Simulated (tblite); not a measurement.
# Run report: C4H15N3Si, geometry relaxation (part 1 of 4)

C4H15N3Si, computed with GFN2-xTB geometry optimisation, gas phase (tblite 0.8.0).

It belongs to a series of runs on one base structure; here: H on C replaced by C2H5.

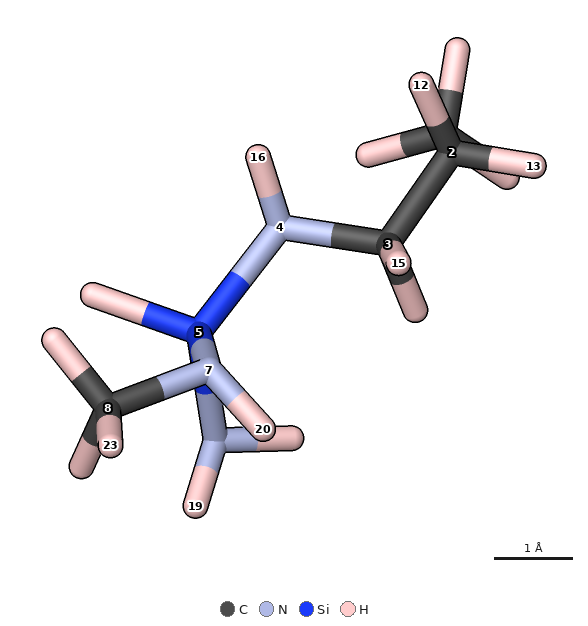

*The structure as given in the input (stick view, seen at a tilt; atoms are numbered from 1 in the order of the input).*

Input file:
```
{"job": {"kind": "relax", "xc": "GFN2-xTB", "basis": "xTB"}, "charge": 0, "multiplicity": 1}
C      3.348500    -0.543500    -0.162000
C      2.621900     0.506900     0.655400
C      1.165100     0.177400     0.729800
N      0.563000     0.166800    -0.583900
Si    -1.180200    -0.214100    -0.583200
N     -1.500400    -1.924300    -0.205600
N     -2.141000     0.860300     0.464600
C     -3.454400     0.987800    -0.155500
H      2.745600    -0.967900    -0.971400
H      3.707300    -1.327200     0.532300
H      4.249400    -0.054200    -0.607800
H      2.707700     1.511700     0.177700
H      3.027900     0.589300     1.705400
H      1.078200    -0.842900     1.157600
H      0.621100     0.886900     1.410700
H      0.832700     0.998400    -1.089300
H     -1.642800     0.034100    -1.952400
H     -0.719200    -2.264100     0.397100
H     -2.439900    -1.993200     0.205100
H     -2.260000     0.446900     1.418500
H     -3.848000    -0.038100    -0.380700
H     -3.307300     1.537500    -1.120200
H     -4.180100     1.492400     0.513800
```

The first line tells a small driver script what to run in tblite; the rest is the geometry in Å.

Hardware: 1 CPU thread, shared host.

Command:
```bash
OMP_NUM_THREADS=1 python <driver script> task.json out
```

What the program printed:
```
step      E/eV     max force
  0    -727.23676    1.692
  1    -727.46645    1.074
  2    -727.58690    0.613
  3    -727.64546    0.499
  4    -727.67156    0.415
  5    -727.69211    0.359
  6    -727.72127    0.447
  7    -727.74466    0.432
  8    -727.76569    0.373
  9    -727.78759    0.417
 10    -727.81407    0.414
 11    -727.84209    0.351
 12    -727.86497    0.284
 13    -727.88011    0.246
 14    -727.89386    0.287
 15    -727.90849    0.311
 16    -727.91868    0.199
 17    -727.92468    0.148
 18    -727.92919    0.140
 19    -727.93370    0.201
 20    -727.93788    0.163
 21    -727.94128    0.138
 22    -727.94453    0.140
 23    -727.94886    0.185
 24    -727.95434    0.230
 25    -727.96066    0.174
 26    -727.96647    0.227
 27    -727.97589    0.255
 28    -727.98654    0.565
 29    -727.99983    0.512
 30    -728.01249    0.315
 31    -728.01776    0.327
 32    -728.02861    0.178
 33    -728.03325    0.167
 34    -728.04216    0.124
 35    -728.04654    0.117
 36    -728.04858    0.094
 37    -728.05028    0.106
 38    -728.05239    0.103
 39    -728.05405    0.079
 40    -728.05518    0.090
 41    -728.05630    0.102
 42    -728.05790    0.114
 43    -728.05976    0.104
 44    -728.06144    0.099
 45    -728.06295    0.108
 46    -728.06487    0.128
 47    -728.06806    0.154
 48    -728.07263    0.171
 49    -728.07672    0.157
 50    -728.07955    0.112
 51    -728.08192    0.125
 52    -728.08401    0.153
 53    -728.08652    0.151
 54    -728.08906    0.104
 55    -728.09179    0.108
 56    -728.09322    0.122
 57    -728.09575    0.087
 58    -728.09684    0.073
 59    -728.09790    0.079
 60    -728.09901    0.068
 61    -728.09984    0.142
 62    -728.10092    0.061
 63    -728.10159    0.055
 64    -728.10213    0.055
 65    -728.10263    0.066
 66    -728.10329    0.052
 67    -728.10384    0.045
 68    -728.10434    0.042
 69    -728.10482    0.043
 70    -728.10536    0.051
 71    -728.10600    0.066
 72    -728.10682    0.072
 73    -728.10780    0.067
 74    -728.10879    0.062
 75    -728.10973    0.065
 76    -728.11073    0.071
 77    -728.11185    0.082
 78    -728.11295    0.095
 79    -728.11410    0.065
 80    -728.11533    0.065
 81    -728.11618    0.072
 82    -728.11769    0.084
 83    -728.11916    0.084
 84    -728.12044    0.076
 85    -728.12143    0.082
 86    -728.12237    0.084
 87    -728.12332    0.080
 88    -728.12402    0.084
 89    -728.12483    0.104
 90    -728.12571    0.088
 91    -728.12684    0.050
 92    -728.12758    0.052
 93    -728.12830    0.062
 94    -728.12904    0.075
 95    -728.13012    0.082
 96    -728.13142    0.079
 97    -728.13276    0.072
 98    -728.13394    0.075
 99    -728.13497    0.070
100    -728.13574    0.108
101    -728.13658    0.054
102    -728.13736    0.046
103    -728.13812    0.049
104    -728.13922    0.068
105    -728.14052    0.082
106    -728.14169    0.058
107    -728.14235    0.052
108    -728.14279    0.053
109    -728.14332    0.050
110    -728.14402    0.074
111    -728.14473    0.065
112    -728.14539    0.078
113    -728.14605    0.050
114    -728.14678    0.051
115    -728.14735    0.056
116    -728.14822    0.060
117    -728.14906    0.063
118    -728.14995    0.058
119    -728.15082    0.052
120    -728.15151    0.084
121    -728.15204    0.061
122    -728.15253    0.038
123    -728.15294    0.027
124    -728.15311    0.028
125    -728.15334    0.030
126    -728.15356    0.035
127    -728.15384    0.038
128    -728.15412    0.034
129    -728.15445    0.040
130    -728.15479    0.041
131    -728.15509    0.035
132    -728.15531    0.027
133    -728.15545    0.021
134    -728.15556    0.022
135    -728.15568    0.025
136    -728.15581    0.030
137    -728.15598    0.031
138    -728.15618    0.027
139    -728.15642    0.031
140    -728.15664    0.024
141    -728.15679    0.019
142    -728.15687    0.017
143    -728.15693    0.014
144    -728.15699    0.014
145    -728.15705    0.014
146    -728.15710    0.014
147    -728.15716    0.013
148    -728.15723    0.020
149    -728.15731    0.020
150    -728.15738    0.015
151    -728.15745    0.017
152    -728.15751    0.018
153    -728.15757    0.014
154    -728.15761    0.017
155    -728.15766    0.017
156    -728.15771    0.015
157    -728.15777    0.020
158    -728.15785    0.022
159    -728.15795    0.026
160    -728.15808    0.034
161    -728.15822    0.031
162    -728.15836    0.022
163    -728.15853    0.026
164    -728.15870    0.030
165    -728.15892    0.038
166    -728.15922    0.039
167    -728.15955    0.031
168    -728.15979    0.028
169    -728.15995    0.023
170    -728.16005    0.023
171    -728.16013    0.031
172    -728.16021    0.022
173    -728.16030    0.025
174    -728.16037    0.023
175    -728.16047    0.026
176    -728.16061    0.032
177    -728.16082    0.029
178    -728.16104    0.039
179    -728.16127    0.037
180    -728.16152    0.027
181    -728.16177    0.029
182    -728.16199    0.025
183    -728.16213    0.035
184    -728.16224    0.025
185    -728.16233    0.016
186    -728.16241    0.014
187    -728.16245    0.016
188    -728.16249    0.013
189    -728.16252    0.009
```

Trajectory as extended XYZ (Å, eV, eV/Å), 36 of the 190 frames kept, from step=0 to step=189:
```
23
Properties=species:S:1:pos:R:3:forces:R:3 step=0 energy=-727.23676
C     3.3485   -0.5435   -0.1620    1.4940   0.1580   0.1180
C     2.6219    0.5069    0.6554    0.3840   1.0550   0.4480
C     1.1651    0.1774    0.7298   -0.8700  -0.2450   0.7730
N     0.5630    0.1668   -0.5839   -1.5740  -0.5520   0.2860
Si   -1.1802   -0.2141   -0.5832    1.0380   0.1250  -0.2490
N    -1.5004   -1.9243   -0.2056    0.8910   1.1240   0.4740
N    -2.1410    0.8603    0.4646    0.0010  -0.9590   0.3820
C    -3.4544    0.9878   -0.1555   -0.3670  -0.2320  -0.1740
H     2.7456   -0.9679   -0.9714    0.0670   0.2090   0.4250
H     3.7073   -1.3272    0.5323   -0.2600   0.1590  -0.6390
H     4.2494   -0.0542   -0.6078   -0.5590  -0.6070   0.2120
H     2.7077    1.5117    0.1777    0.1230  -0.5450   0.2940
H     3.0279    0.5893    1.7054   -0.1880  -0.0790  -1.0500
H     1.0782   -0.8429    1.1576   -0.1880   0.3900  -0.1350
H     0.6211    0.8869    1.4107    0.4180  -0.3850  -0.2420
H     0.8327    0.9984   -1.0893   -0.1560  -0.0450  -0.0430
H    -1.6428    0.0341   -1.9524    0.1980  -0.1000   0.0960
H    -0.7192   -2.2641    0.3971   -1.3990  -0.0360  -0.5200
H    -2.4399   -1.9932    0.2051    0.9080  -0.4420   0.0620
H    -2.2600    0.4469    1.4185    0.1520   0.6450  -0.9470
H    -3.8480   -0.0381   -0.3807   -0.1810   0.8240  -0.0660
H    -3.3073    1.5375   -1.1202   -0.4300  -0.3950   0.9710
H    -4.1801    1.4924    0.5138    0.5010  -0.0650  -0.4760
23
Properties=species:S:1:pos:R:3:forces:R:3 step=5 energy=-727.69211
C     3.3850   -0.5217   -0.1460    0.2330  -0.0970  -0.0850
C     2.6182    0.5210    0.6500    0.1970   0.1710   0.1230
C     1.1479    0.1692    0.7489   -0.0460  -0.0140   0.2220
N     0.5138    0.1615   -0.5448   -0.0600  -0.0960  -0.0430
Si   -1.1631   -0.1855   -0.6031    0.0670  -0.1210  -0.0100
N    -1.4597   -1.8386   -0.1876    0.1110  -0.2480   0.1170
N    -2.1491    0.8097    0.4314   -0.1310   0.1770   0.0950
C    -3.4618    0.9681   -0.1460   -0.3280   0.0490  -0.1380
H     2.7570   -0.9366   -0.9249   -0.1190   0.0320  -0.1340
H     3.7017   -1.3388    0.4974    0.0210  -0.0200   0.0000
H     4.2643   -0.0836   -0.6134    0.0450  -0.0570   0.0620
H     2.7205    1.5046    0.1851   -0.0390  -0.0100  -0.0520
H     3.0305    0.5932    1.6581    0.0360   0.0570   0.0270
H     1.0521   -0.8369    1.1652   -0.0610   0.0040   0.0680
H     0.6400    0.8744    1.4219    0.0880   0.0030   0.1420
H     0.8022    0.9620   -1.0830    0.0230   0.0440  -0.0780
H    -1.6180    0.0255   -1.9607    0.0920   0.0190  -0.2570
H    -0.7796   -2.3050    0.3847    0.2110  -0.1540  -0.0730
H    -2.3676   -2.0320    0.2039   -0.0940  -0.0360  -0.0760
H    -2.2449    0.4865    1.3868    0.1360   0.1010  -0.0040
H    -3.9007   -0.0016   -0.3992   -0.2970   0.0040  -0.0110
H    -3.3459    1.5258   -1.0689   -0.1100   0.0960  -0.1000
H    -4.1475    1.5058    0.5002    0.0260   0.0980   0.2020
23
Properties=species:S:1:pos:R:3:forces:R:3 step=11 energy=-727.84209
C     3.4156   -0.5255   -0.1524   -0.2690   0.0640   0.0980
C     2.6568    0.5246    0.6656   -0.2560  -0.1880  -0.1500
C     1.1649    0.1713    0.7968    0.1370   0.0050  -0.0990
N     0.4917    0.1556   -0.4902    0.2180   0.1170   0.1730
Si   -1.1766   -0.2324   -0.6229   -0.0170   0.2570  -0.0610
N    -1.3991   -1.8699   -0.1320   -0.0820   0.0220  -0.1350
N    -2.2215    0.7878    0.3391    0.0280  -0.1840  -0.1580
C    -3.5726    1.0008   -0.1515    0.3020   0.0060   0.1390
H     2.7522   -0.8778   -0.9423    0.1480  -0.0140   0.0120
H     3.7064   -1.3641    0.4704   -0.1000  -0.1340   0.0600
H     4.3203   -0.1264   -0.5961    0.0390   0.1530  -0.0370
H     2.7126    1.4908    0.1624    0.0590   0.0580  -0.0200
H     3.0843    0.6405    1.6641    0.0260  -0.0500  -0.0690
H     1.0276   -0.8232    1.2215    0.1750  -0.1150   0.0630
H     0.7045    0.8759    1.5031   -0.0420   0.1530  -0.0670
H     0.7916    0.9206   -1.0794    0.0130  -0.0450   0.1420
H    -1.5194    0.0105   -2.0353    0.0580  -0.1190   0.2260
H    -0.6989   -2.4210    0.3278    0.0020  -0.0270  -0.0700
H    -2.3326   -2.1036    0.1589    0.0700  -0.2420   0.0910
H    -2.1905    0.5919    1.3347   -0.1540   0.0990  -0.1740
H    -4.1014    0.0725   -0.3906   -0.0750  -0.0570   0.1250
H    -3.4764    1.5634   -1.0747   -0.1720   0.1400  -0.0530
H    -4.1443    1.5647    0.5790   -0.1040   0.1000  -0.0370
23
Properties=species:S:1:pos:R:3:forces:R:3 step=16 energy=-727.91868
C     3.4126   -0.5322   -0.1485    0.0630  -0.0100  -0.0730
C     2.6610    0.5180    0.6596    0.1080   0.0870   0.0200
C     1.1863    0.1720    0.8408   -0.0440   0.0290   0.0080
N     0.4948    0.1619   -0.4258   -0.1230  -0.1160  -0.0700
Si   -1.1634   -0.2573   -0.6257   -0.0970  -0.0800   0.0590
N    -1.3698   -1.8938   -0.1170    0.0290   0.0060   0.0150
N    -2.2800    0.7404    0.2462   -0.0120   0.1920   0.0500
C    -3.6360    1.0370   -0.1515   -0.1580   0.0040  -0.0640
H     2.7842   -0.8523   -0.9742   -0.0200  -0.0740  -0.0480
H     3.6655   -1.3999    0.4606   -0.0760   0.0730  -0.0410
H     4.3326   -0.1209   -0.5646   -0.0270  -0.0390   0.1110
H     2.7164    1.4803    0.1419    0.0000  -0.0100  -0.0140
H     3.1234    0.6538    1.6394    0.0200  -0.0490   0.0140
H     1.0742   -0.8262    1.2789    0.0330   0.1250   0.0410
H     0.7479    0.9102    1.5342   -0.0180  -0.0860   0.0230
H     0.8111    0.9009   -1.0351    0.0350   0.0410   0.1000
H    -1.4318   -0.0348   -2.0415   -0.0230  -0.0470  -0.0770
H    -0.6431   -2.4888    0.2357    0.0510   0.0340  -0.1260
H    -2.2822   -2.2239    0.1452    0.0480  -0.0210  -0.0040
H    -2.1915    0.7008    1.2486   -0.0140   0.0100   0.1040
H    -4.2441    0.1389   -0.3281    0.0690  -0.0220  -0.0130
H    -3.6236    1.6185   -1.0759    0.0170  -0.0800   0.0200
H    -4.1492    1.6245    0.6129    0.1390   0.0320  -0.0370
23
Properties=species:S:1:pos:R:3:forces:R:3 step=22 energy=-727.94453
C     3.4029   -0.5312   -0.1588    0.0740  -0.0620  -0.0040
C     2.6610    0.5238    0.6513    0.0390   0.0280  -0.0030
C     1.1867    0.1765    0.8464   -0.0230  -0.0310   0.1290
N     0.4814    0.1430   -0.4128    0.0180   0.0180   0.0210
Si   -1.1852   -0.2563   -0.6180    0.0860  -0.0390   0.0320
N    -1.3623   -1.8944   -0.1125    0.0320  -0.0210   0.0990
N    -2.2852    0.7769    0.2384    0.0010   0.0030   0.0660
C    -3.6506    1.0463   -0.1532   -0.0520   0.0380  -0.0430
H     2.7953   -0.8617   -0.9971   -0.0080   0.0860  -0.0350
H     3.6274   -1.3993    0.4550   -0.0210  -0.0460   0.0380
H     4.3422   -0.1279   -0.5326   -0.0170  -0.0480  -0.0170
H     2.7244    1.4845    0.1336   -0.0210   0.0230   0.0120
H     3.1389    0.6399    1.6286   -0.0500   0.0190  -0.0480
H     1.1020   -0.8055    1.3131   -0.0410  -0.1170   0.0160
H     0.7456    0.9052    1.5435   -0.0190   0.0720   0.0160
H     0.8081    0.9021   -0.9900   -0.0890   0.0370  -0.1020
H    -1.4242   -0.0688   -2.0471   -0.0540   0.0120  -0.0160
H    -0.6042   -2.4930    0.1615    0.0010   0.0610  -0.1230
H    -2.2549   -2.2739    0.1479    0.0240   0.0010  -0.0150
H    -2.2104    0.7334    1.2452    0.0440  -0.0020  -0.0190
H    -4.2549    0.1411   -0.3083    0.0660   0.0280   0.0870
H    -3.6576    1.6067   -1.0884    0.0560  -0.0430  -0.0390
H    -4.1309    1.6594    0.6101   -0.0450  -0.0160  -0.0530
23
Properties=species:S:1:pos:R:3:forces:R:3 step=27 energy=-727.97589
C     3.3990   -0.5429   -0.1651   -0.1540   0.0720   0.0610
C     2.6614    0.5252    0.6423   -0.1110  -0.0860   0.0470
C     1.1837    0.1734    0.8806    0.0380   0.0470  -0.2170
N     0.4662    0.1334   -0.3804    0.0120   0.0650  -0.0250
Si   -1.1990   -0.2582   -0.6020   -0.0840   0.1140  -0.0090
N    -1.3337   -1.8761   -0.0430    0.0630  -0.0340   0.2450
N    -2.2817    0.8172    0.2351   -0.0080  -0.0870   0.0280
C    -3.6556    1.0681   -0.1592    0.1480  -0.1230   0.0610
H     2.8090   -0.8207   -1.0363    0.0100  -0.0260   0.0660
H     3.5674   -1.4207    0.4553   -0.0670  -0.0490  -0.0910
H     4.3648   -0.1782   -0.5035    0.0310   0.0520   0.0200
H     2.7176    1.4905    0.1297   -0.0550  -0.0800  -0.0370
H     3.1494    0.6430    1.6082    0.0590   0.0370   0.1240
H     1.1036   -0.8114    1.3597   -0.0190   0.1440  -0.1400
H     0.7439    0.9164    1.5695    0.1010  -0.0550  -0.0460
H     0.7448    0.9060   -0.9697    0.1050  -0.0100   0.1050
H    -1.4441   -0.1046   -2.0453   -0.0030   0.0600   0.1390
H    -0.5369   -2.4864   -0.0051   -0.1300  -0.0370  -0.0810
H    -2.2055   -2.3388    0.1399    0.0690  -0.0270  -0.0660
H    -2.2081    0.7761    1.2444    0.0300   0.0100  -0.1040
H    -4.2442    0.1510   -0.2440   -0.0900  -0.1170   0.0130
H    -3.6661    1.5556   -1.1324    0.0250   0.0400   0.0060
H    -4.1406    1.7089    0.5769    0.0290   0.0910  -0.0980
```

Time and hardware: the GFN2-xTB geometry optimisation behind this (23 atoms in its input) took 2.8 s of wall time on one thread of Arm Neoverse N1, with a peak memory of 0.18 GiB. The machine was shared with other jobs.
